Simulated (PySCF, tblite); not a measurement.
**CH₃NSeSi: dynamics, then NMR shifts and electronic excitations on frames**

How do NMR shifts and electronic excitations of CH₃NSeSi (`N#C[SiH2][SeH]`) change as the atoms move?

Computed with tblite 0.8.0 and PySCF 2.14.0, with density-fitted response routines of our own, on a single molecule in the gas phase. Atoms count from 0, in the outputs and in this text.

**1. The molecule as given**

7 atoms, charge 0, multiplicity 1; geometry from: GFN2-xTB.

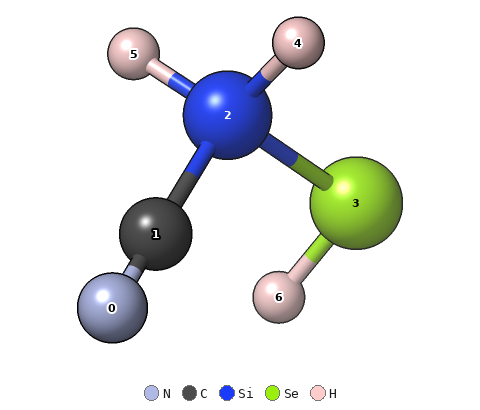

The starting geometry (nitrogen light blue, carbon dark grey, silicon blue, selenium green, hydrogen pink), atoms numbered.

**2. Thermal motion with GFN2-xTB**

What the job is given:

```
{"job": {"kind": "md", "xc": "GFN2-xTB", "basis": "xTB", "temperature": 400, "steps": 2000, "every": 50, "frames": 5}, "charge": 0, "multiplicity": 1}
N      2.034319    -1.536702     0.188962
C      1.291404    -0.668619     0.120916
Si     0.057552     0.728526     0.003035
Se    -1.912710    -0.144632    -0.751497
H      0.514407     1.658027    -1.019936
H     -0.087139     1.280933     1.347235
H     -1.894499    -1.312628     0.084207
```

Level: GFN2-xTB Langevin dynamics, gas phase.

The run is started by

```bash
OMP_NUM_THREADS=1 python probes_run.py task.json out
```

One launch serves the whole session: the jobs run in the order shown.

Standard output:

```text
t/fs     T/K      E/eV
    0.0   323.6   -311.88867
   25.0   304.2   -311.70551
   50.0   426.6   -311.76587
   75.0   424.5   -311.70538
  100.0   377.5   -311.62599
  125.0   549.0   -311.58461
  150.0   483.3   -311.54893
  175.0   636.9   -311.74376
  200.0   419.9   -311.56653
  225.0   436.0   -311.71970
  250.0   282.5   -311.54233
  275.0   428.5   -311.66837
  300.0   428.6   -311.66910
  325.0   497.2   -311.72065
  350.0   349.3   -311.63703
  375.0   517.9   -311.71593
  400.0   431.3   -311.60266
  425.0   394.5   -311.63094
  450.0   373.4   -311.69017
  475.0   403.8   -311.70954
  500.0   351.2   -311.68859
  525.0   414.9   -311.60487
  550.0   370.1   -311.54880
  575.0   582.1   -311.66796
  600.0   348.4   -311.67108
  625.0   291.2   -311.68283
  650.0   200.4   -311.61743
  675.0   216.6   -311.69569
  700.0   298.0   -311.69607
  725.0   245.6   -311.64109
  750.0   314.2   -311.70004
  775.0   412.0   -311.73457
  800.0   537.9   -311.74078
  825.0   472.6   -311.67092
  850.0   434.0   -311.71396
  875.0   238.0   -311.59161
  900.0   278.8   -311.62864
  925.0   275.3   -311.62767
  950.0   415.7   -311.63353
  975.0   520.5   -311.66456
 1000.0   634.3   -311.70260
```

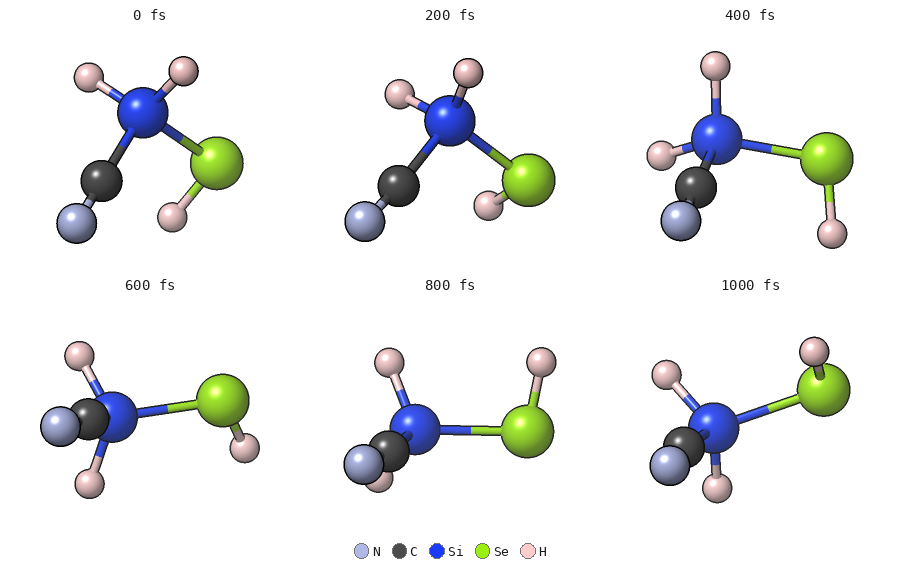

Frames of the run.

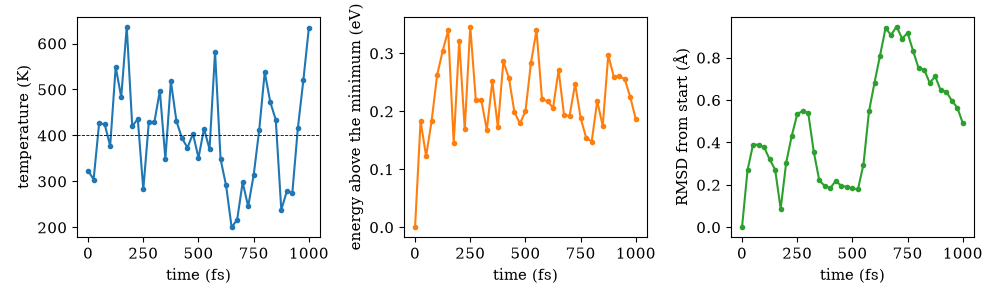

Temperature, potential energy and distance from the start.

Positions (Å) and forces (eV/Å) at 1000 fs:

```xyz
7

N     1.152   -1.806    0.811    2.192   -0.608   -0.422
C     0.113   -1.453    1.071   -0.796    0.260    0.006
Si   -1.629   -1.056    1.343   -1.752    1.409    1.008
Se   -2.729   -0.072   -0.426    0.808    0.168    0.083
H    -1.724   -0.135    2.555    0.171   -0.520   -0.735
H    -2.399   -2.248    1.506   -0.198   -0.649    0.162
H    -1.518    0.689   -0.738   -0.425   -0.061   -0.102
```

**3. NMR shieldings: 250 fs, PBE0/pcSseg-1**

What the job is given:

```
{"job": {"kind": "nmr", "xc": "PBE0", "basis": "pcSseg-1", "pop": false}, "charge": 0, "multiplicity": 1}
N      1.696800    -1.642700     0.807100
C      0.842000    -0.908300     0.842900
Si    -0.550500     0.436800     0.577400
Se    -2.318900    -0.427800    -0.830700
H      0.225500     1.411300    -0.141000
H     -1.316100     0.535100     1.762700
H     -3.388800    -0.658000     0.076100
```

Level: GIAO PBE0/pcSseg-1 NMR shielding, non-relativistic, gas phase.

Standard output:

```text
coarse grid: 31464 points
cycle   1  E = -2784.8387493425  dE = -7.509e-01  |g| = 7.605e-01  |ddm| = 2.622e+00
cycle   2  E = -2784.7131221413  dE =  1.256e-01  |g| = 9.078e-01  |ddm| = 1.008e+00
cycle   3  E = -2784.8574698839  dE = -1.443e-01  |g| = 4.495e-01  |ddm| = 8.152e-01
cycle   4  E = -2784.8989900760  dE = -4.152e-02  |g| = 4.691e-02  |ddm| = 2.305e-01
cycle   5  E = -2784.8994242238  dE = -4.341e-04  |g| = 1.525e-02  |ddm| = 5.790e-02
cycle   6  E = -2784.8994861753  dE = -6.195e-05  |g| = 3.623e-03  |ddm| = 1.969e-02
cycle   7  E = -2784.8994883233  dE = -2.148e-06  |g| = 9.088e-04  |ddm| = 4.715e-03
final grid: 63320 points
cycle   8  E = -2784.8995113277  dE =  1.802e-07  |g| = 1.384e-03  |ddm| = 2.766e-03
cycle   9  E = -2784.8995103929  dE =  9.348e-07  |g| = 2.539e-03  |ddm| = 3.402e-03
cycle  10  E = -2784.8995117036  dE = -1.311e-06  |g| = 4.891e-04  |ddm| = 1.853e-03
cycle  11  E = -2784.8995117527  dE = -4.906e-08  |g| = 3.294e-05  |ddm| = 3.779e-04
cycle  12  E = -2784.8995117530  dE = -3.047e-10  |g| = 3.927e-06  |ddm| = 3.864e-05
converged SCF energy = -2784.8995117530

GIAO shielding tensors (ppm)
atom      isotropic    diamagn.    paramagn.     s11        s22        s33       span
  0 N      -84.014     337.490    -421.504   -285.323   -264.007    297.288    582.611
  1 C       67.776     264.536    -196.760    -46.193    -37.645    287.167    333.360
  2 Si     395.959     876.404    -480.445    294.830    418.183    474.863    180.033
  3 Se    2061.357    2999.733    -938.375   1847.415   2034.530   2302.128    454.713
  4 H       26.430      27.720      -1.290     21.425     25.944     31.920     10.495
  5 H       26.236      27.598      -1.362     21.364     24.677     32.667     11.303
  6 H       30.632      30.182       0.450     21.556     24.537     45.804     24.249
```

It took 28 s on 1 thread of Intel Xeon at 2.50GHz, shared host.

Shifts follow as δ = σ(reference) − σ, with reference shieldings (ppm) from runs at the same level and on the same kind of geometry: ¹H TMS 31.72, ¹³C TMS 186.9, ²⁹Si TMS 349.2, ¹⁵N NH3 267.7, ⁷⁷Se Me2Se 1758. The references are single molecules in the gas phase, so shifts against H2O, NH3, PH3, H3PO4 or CFCl3 are not on the usual liquid scales and can be off by tens of ppm. Each atom is listed at this fixed geometry, with no averaging over motion; a spectrum would average atoms that exchange fast.

```tsv
atoms	environment	σ (ppm)	δ (ppm)
C1	nitrile carbon	67.8	119.1
H5	hydrogen on a silicon bonded to C, Se	26.24	5.48
H4	hydrogen on a silicon bonded to C, Se	26.43	5.29
H6	hydrogen on a selenium bonded to Si	30.63	1.08
N0	nitrile nitrogen	-84.0	351.7
Si2	silicon bonded to C, Se, 2 H	396.0	-46.8
Se3	selenium bonded to Si, H	2061	-303
```

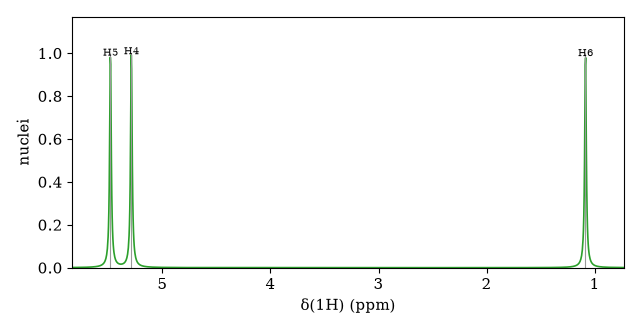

¹H lines at the computed shifts, without couplings. Lines are broadened to a width of 0.02 ppm (Lorentzian).

Orbitals, density, ELF and potential are computed afterwards from the orbital file.

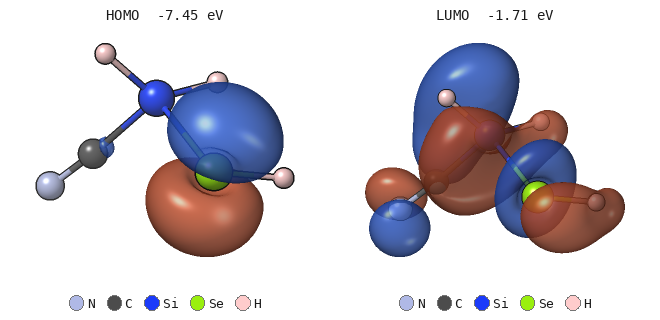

PBE0/pcSseg-1 orbitals near the gap, drawn at the value that encloses 70 % of each; the two colours are the two signs.

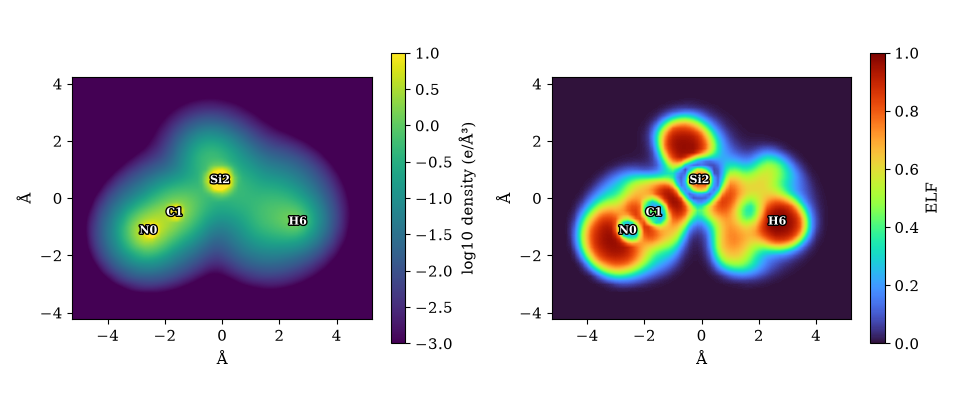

Density (left) and ELF (right) in a plane through or near 4 of the atoms.

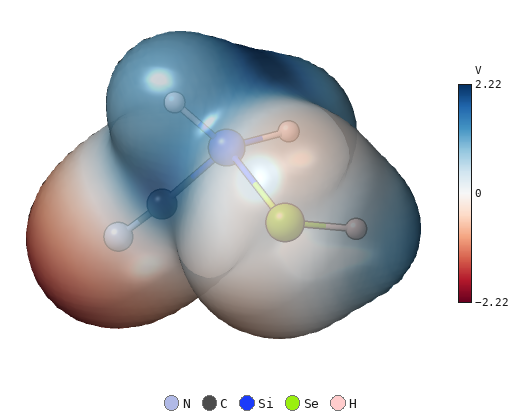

Electrostatic potential on the surface of density 0.002 e/bohr³; red is low, blue high. It runs from -1.71 V near N0 to 2.22 V near Si2.

**4. Ultraviolet spectrum: 250 fs, PBE0/def2-SVPD**

Same as in step 3 but for these lines:

```diff
@@ -1,2 +1,2 @@
-{"job": {"kind": "nmr", "xc": "PBE0", "basis": "pcSseg-1", "pop": false}, "charge": 0, "multiplicity": 1}
+{"job": {"kind": "uv", "xc": "PBE0", "basis": "def2-SVPD", "nstates": 5, "ntriplets": 0}, "charge": 0, "multiplicity": 1}
 N      1.696800    -1.642700     0.807100
```

With the program's defaults for keys left out, this is: TDDFT PBE0/def2-SVPD, vertical, gas phase, core orbitals frozen in the response.

Standard output:

```text
coarse grid: 31464 points
cycle   1  E = -2784.6735686708  dE = -6.482e-01  |g| = 4.160e-01  |ddm| = 3.156e+00
cycle   2  E = -2784.5420076782  dE =  1.316e-01  |g| = 8.451e-01  |ddm| = 1.453e+00
cycle   3  E = -2784.7221297412  dE = -1.801e-01  |g| = 1.124e-01  |ddm| = 9.156e-01
cycle   4  E = -2784.7250873432  dE = -2.958e-03  |g| = 3.318e-02  |ddm| = 1.621e-01
cycle   5  E = -2784.7253603974  dE = -2.731e-04  |g| = 9.419e-03  |ddm| = 4.944e-02
cycle   6  E = -2784.7253728205  dE = -1.242e-05  |g| = 1.352e-03  |ddm| = 1.231e-02
cycle   7  E = -2784.7253734001  dE = -5.796e-07  |g| = 2.822e-04  |ddm| = 2.825e-03
final grid: 63320 points
cycle   8  E = -2784.7253874340  dE = -8.956e-09  |g| = 3.214e-04  |ddm| = 2.233e-03
cycle   9  E = -2784.7253874016  dE =  3.241e-08  |g| = 4.981e-04  |ddm| = 1.071e-03
cycle  10  E = -2784.7253874630  dE = -6.137e-08  |g| = 1.337e-04  |ddm| = 5.872e-04
cycle  11  E = -2784.7253874672  dE = -4.200e-09  |g| = 1.454e-05  |ddm| = 1.448e-04
cycle  12  E = -2784.7253874672  dE = -1.819e-11  |g| = 1.618e-06  |ddm| = 1.615e-05
converged SCF energy = -2784.7253874672

Static polarisability (au): isotropic 72.702, principal 57.023 67.155 93.929

Singlet excitations
state   eV       nm        f      main configurations
  1   4.3847    282.8   0.01243   H->L 0.98
  2   5.5191    224.6   0.00163   H->L+1 0.84
  3   5.8973    210.2   0.02178   H->L+3 0.52, H-1->L 0.28, H->L+2 0.12
  4   6.1316    202.2   0.02825   H->L+2 0.82, H->L+3 0.13
  5   6.3532    195.2   0.21494   H-1->L 0.57, H->L+3 0.20
```

Wall time 28 s (1 thread of Intel Xeon at 2.50GHz, shared host).

Frontier orbitals and where they lie:

```tsv
orbital	eV	atoms
HOMO−3	-10.26	N0 59 %, C1 29 %, Si2 5 %
HOMO−2	-10.12	N0 49 %, C1 40 %, Si2 5 %
HOMO−1	-8.93	Se3 61 %, Si2 17 %, H5 7 %
HOMO	-7.48	Se3 81 %, Si2 8 %, H6 8 %
LUMO	-1.81	Si2 32 %, Se3 26 %, C1 15 %
LUMO+1	-0.59	Si2 37 %, Se3 24 %, H5 16 %
LUMO+2	-0.26	Si2 27 %, C1 25 %, N0 21 %
```

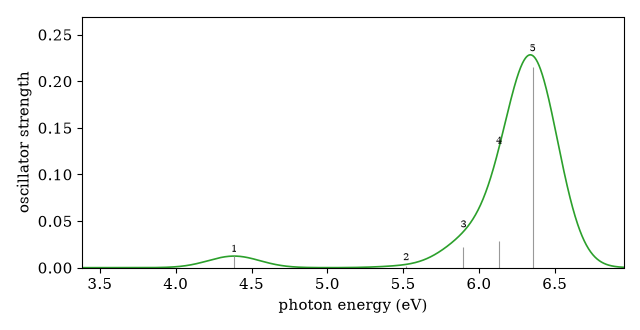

Absorption spectrum from the 5 singlet states computed; above the last one it falls off for lack of states. Lines are broadened to a width of 0.40 eV (Gaussian).

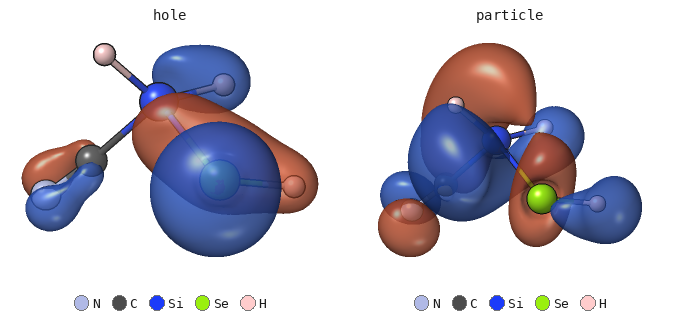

Leading natural transition orbitals of singlet state 5: the electron leaves the hole (left) for the particle orbital (right).

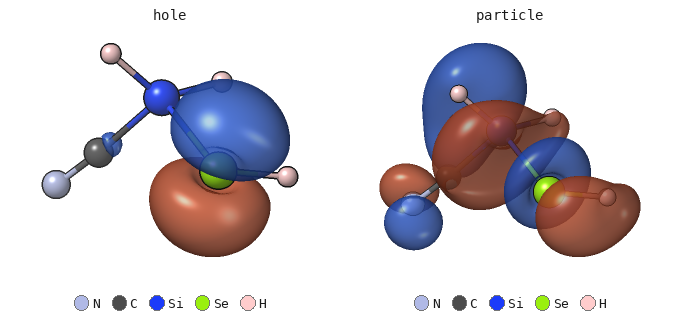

Leading natural transition orbitals of singlet state 1: the electron leaves the hole (left) for the particle orbital (right).

Ground-state properties from the same run:

```tsv
property	computed
dipole moment (D)	4.01
polarisability (Å³)	10.77
HOMO–LUMO gap (eV)	5.67
−ε(HOMO) (eV)	7.48
```

**5. Shielding tensors: 425 fs, PBE0/pcSseg-1**

What the job is given:

```
{"job": {"kind": "nmr", "xc": "PBE0", "basis": "pcSseg-1", "pop": false}, "charge": 0, "multiplicity": 1}
N      1.217800    -1.945200     0.371900
C      0.337300    -1.312300     0.716700
Si    -1.224400    -0.543700     1.290500
Se    -2.395800    -0.582600    -0.768300
H     -1.131400     0.847200     1.791400
H     -1.986500    -1.658200     2.023300
H     -1.852000    -1.845800    -0.951500
```

With the program's defaults for keys left out, this is: GIAO PBE0/pcSseg-1 NMR shielding, non-relativistic, gas phase.

Standard output:

```text
coarse grid: 31464 points
cycle   1  E = -2784.8564062572  dE = -7.010e-01  |g| = 7.355e-01  |ddm| = 2.629e+00
cycle   2  E = -2784.7528523028  dE =  1.036e-01  |g| = 8.387e-01  |ddm| = 9.102e-01
cycle   3  E = -2784.8618301047  dE = -1.090e-01  |g| = 4.642e-01  |ddm| = 7.528e-01
cycle   4  E = -2784.9068060836  dE = -4.498e-02  |g| = 4.369e-02  |ddm| = 2.379e-01
cycle   5  E = -2784.9071572308  dE = -3.511e-04  |g| = 1.296e-02  |ddm| = 5.249e-02
cycle   6  E = -2784.9072033403  dE = -4.611e-05  |g| = 3.099e-03  |ddm| = 1.760e-02
cycle   7  E = -2784.9072048384  dE = -1.498e-06  |g| = 7.945e-04  |ddm| = 4.059e-03
final grid: 63320 points
cycle   8  E = -2784.9072471801  dE =  1.000e-07  |g| = 1.181e-03  |ddm| = 2.376e-03
cycle   9  E = -2784.9072465839  dE =  5.962e-07  |g| = 2.090e-03  |ddm| = 2.722e-03
cycle  10  E = -2784.9072474155  dE = -8.315e-07  |g| = 4.628e-04  |ddm| = 1.486e-03
cycle  11  E = -2784.9072474590  dE = -4.349e-08  |g| = 2.578e-05  |ddm| = 3.295e-04
cycle  12  E = -2784.9072474592  dE = -2.001e-10  |g| = 3.403e-06  |ddm| = 3.520e-05
converged SCF energy = -2784.9072474592

GIAO shielding tensors (ppm)
atom      isotropic    diamagn.    paramagn.     s11        s22        s33       span
  0 N     -103.868     337.846    -441.714   -298.902   -274.388    261.684    560.586
  1 C       65.091     262.301    -197.210    -56.037    -40.272    291.581    347.618
  2 Si     416.195     877.009    -460.813    390.290    421.371    436.925     46.635
  3 Se    2173.253    3001.831    -828.578   1887.576   2054.618   2577.565    689.989
  4 H       26.263      26.606      -0.342     22.931     23.612     32.247      9.316
  5 H       24.760      24.539       0.220     20.269     23.070     30.939     10.670
  6 H       32.455      32.147       0.308     21.676     27.257     48.433     26.757
```

Run time: 16 s. Hardware: 1 thread of Intel Xeon at 2.50GHz, shared host.

This run: δ C1 121.8, N0 371.6, Si2 -67.0, Se3 -415, H5 6.96, H4 5.45 ppm.

**6. TDDFT and polarisability: 425 fs, PBE0/def2-SVPD**

Same as in step 5 but for these lines:

```diff
@@ -1,2 +1,2 @@
-{"job": {"kind": "nmr", "xc": "PBE0", "basis": "pcSseg-1", "pop": false}, "charge": 0, "multiplicity": 1}
+{"job": {"kind": "uv", "xc": "PBE0", "basis": "def2-SVPD", "nstates": 5, "ntriplets": 0}, "charge": 0, "multiplicity": 1}
 N      1.217800    -1.945200     0.371900
```

Level: TDDFT PBE0/def2-SVPD, vertical, gas phase, core orbitals frozen in the response.

Standard output:

```text
coarse grid: 31464 points
cycle   1  E = -2784.6913394027  dE = -5.983e-01  |g| = 3.758e-01  |ddm| = 3.155e+00
cycle   2  E = -2784.5843297546  dE =  1.070e-01  |g| = 7.676e-01  |ddm| = 1.379e+00
cycle   3  E = -2784.7306725487  dE = -1.463e-01  |g| = 1.080e-01  |ddm| = 8.274e-01
cycle   4  E = -2784.7334190040  dE = -2.746e-03  |g| = 3.234e-02  |ddm| = 1.660e-01
cycle   5  E = -2784.7336724289  dE = -2.534e-04  |g| = 8.260e-03  |ddm| = 4.969e-02
cycle   6  E = -2784.7336820341  dE = -9.605e-06  |g| = 1.114e-03  |ddm| = 1.132e-02
final grid: 63320 points
cycle   7  E = -2784.7337179921  dE =  1.150e-08  |g| = 1.223e-03  |ddm| = 4.422e-03
cycle   8  E = -2784.7337178779  dE =  1.142e-07  |g| = 1.452e-03  |ddm| = 3.977e-03
cycle   9  E = -2784.7337183976  dE = -5.197e-07  |g| = 9.922e-05  |ddm| = 2.134e-03
cycle  10  E = -2784.7337183995  dE = -1.880e-09  |g| = 4.542e-05  |ddm| = 1.281e-04
cycle  11  E = -2784.7337183999  dE = -4.675e-10  |g| = 5.920e-06  |ddm| = 4.139e-05
converged SCF energy = -2784.7337183999

Static polarisability (au): isotropic 71.044, principal 58.020 70.402 84.711

Singlet excitations
state   eV       nm        f      main configurations
  1   4.3750    283.4   0.01029   H->L 0.98
  2   5.3471    231.9   0.00207   H->L+1 0.92
  3   5.4215    228.7   0.00764   H->L+2 0.82, H->L+3 0.08
  4   5.8103    213.4   0.00641   H->L+3 0.88
  5   6.5108    190.4   0.02006   H->L+4 0.94
```

Wall time 18 s (1 thread of Intel Xeon at 2.50GHz, shared host).

In short: HOMO -7.25 eV, LUMO -1.58 eV; lowest singlet 4.38 eV.

**7. Nuclear shieldings: 625 fs, PBE0/pcSseg-1**

What the job is given:

```
{"job": {"kind": "nmr", "xc": "PBE0", "basis": "pcSseg-1", "pop": false}, "charge": 0, "multiplicity": 1}
N      1.671600    -1.107800     0.314700
C      0.571000    -0.846300     0.386400
Si    -1.260800    -0.887300     0.777600
Se    -2.722400    -0.299000    -0.969700
H     -1.449300     0.113200     1.801300
H     -1.510900    -2.190800     1.381000
H     -3.741000    -0.892600    -0.167400
```

Method: GIAO PBE0/pcSseg-1 NMR shielding, non-relativistic, gas phase.

Standard output:

```text
coarse grid: 31464 points
cycle   1  E = -2784.8635127786  dE = -7.132e-01  |g| = 7.423e-01  |ddm| = 2.631e+00
cycle   2  E = -2784.7599586837  dE =  1.036e-01  |g| = 8.448e-01  |ddm| = 8.465e-01
cycle   3  E = -2784.8687789905  dE = -1.088e-01  |g| = 4.574e-01  |ddm| = 7.283e-01
cycle   4  E = -2784.9123997888  dE = -4.362e-02  |g| = 4.686e-02  |ddm| = 2.326e-01
cycle   5  E = -2784.9127688911  dE = -3.691e-04  |g| = 1.098e-02  |ddm| = 4.787e-02
cycle   6  E = -2784.9128033168  dE = -3.443e-05  |g| = 3.393e-03  |ddm| = 1.511e-02
cycle   7  E = -2784.9128052874  dE = -1.971e-06  |g| = 7.782e-04  |ddm| = 4.321e-03
final grid: 63320 points
cycle   8  E = -2784.9127962535  dE =  1.564e-07  |g| = 1.250e-03  |ddm| = 2.361e-03
cycle   9  E = -2784.9127953409  dE =  9.126e-07  |g| = 2.436e-03  |ddm| = 2.834e-03
cycle  10  E = -2784.9127965400  dE = -1.199e-06  |g| = 4.258e-04  |ddm| = 1.598e-03
cycle  11  E = -2784.9127965744  dE = -3.446e-08  |g| = 2.296e-05  |ddm| = 3.351e-04
cycle  12  E = -2784.9127965746  dE = -1.569e-10  |g| = 3.847e-06  |ddm| = 3.132e-05
converged SCF energy = -2784.9127965746

GIAO shielding tensors (ppm)
atom      isotropic    diamagn.    paramagn.     s11        s22        s33       span
  0 N     -100.492     337.113    -437.605   -308.651   -292.200    299.374    608.025
  1 C       67.696     261.357    -193.662    -45.976    -39.491    288.554    334.531
  2 Si     403.192     877.275    -474.083    368.819    383.768    456.990     88.171
  3 Se    2241.181    2999.962    -758.781   1959.778   2110.745   2653.020    693.241
  4 H       26.684      28.069      -1.386     21.848     25.465     32.738     10.890
  5 H       26.507      26.683      -0.176     22.309     24.999     32.213      9.904
  6 H       32.086      28.199       3.887     21.566     26.321     48.371     26.805
```

Run time: 16 s. Hardware: 1 thread of Intel Xeon at 2.50GHz, shared host.

This run: δ C1 119.2, N0 368.2, Si2 -54.0, Se3 -483, H5 5.21, H4 5.03 ppm.

[end of part 1 of 2]
